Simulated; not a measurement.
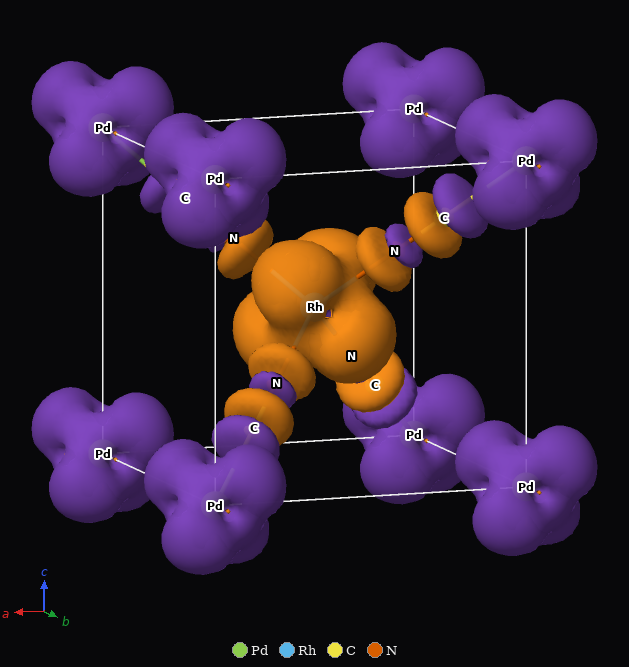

*PdRhC4N4. Isosurfaces of the magnetisation density (up minus down) at +0.015 (orange) and −0.015 e/Å³ (purple), seen at an oblique angle. Sticks mark near contacts.*

Space group P-43m; a structure generated by program, which may or may not match a known phase; spin-polarised.

Theory: DFT PBE, scalar-relativistic, plane waves, PAW.

Describe the spin distribution.

Answer. The largest spin moments sit on Pd: −0.4 μB; Rh: +1.0 μB in one cell of 10 atoms: ferrimagnetic (opposed moments on unlike sites) in this solution. The cell of the calculation (10 atoms) carries 1.0 μB of net spin moment.

Run time: the PBE cell relaxation behind this (10 atoms in its input) took 2.5 min on one thread of AMD EPYC 7R43 (Zen 3), with a peak memory of 0.74 GiB. The host was shared, and the program was a development build.
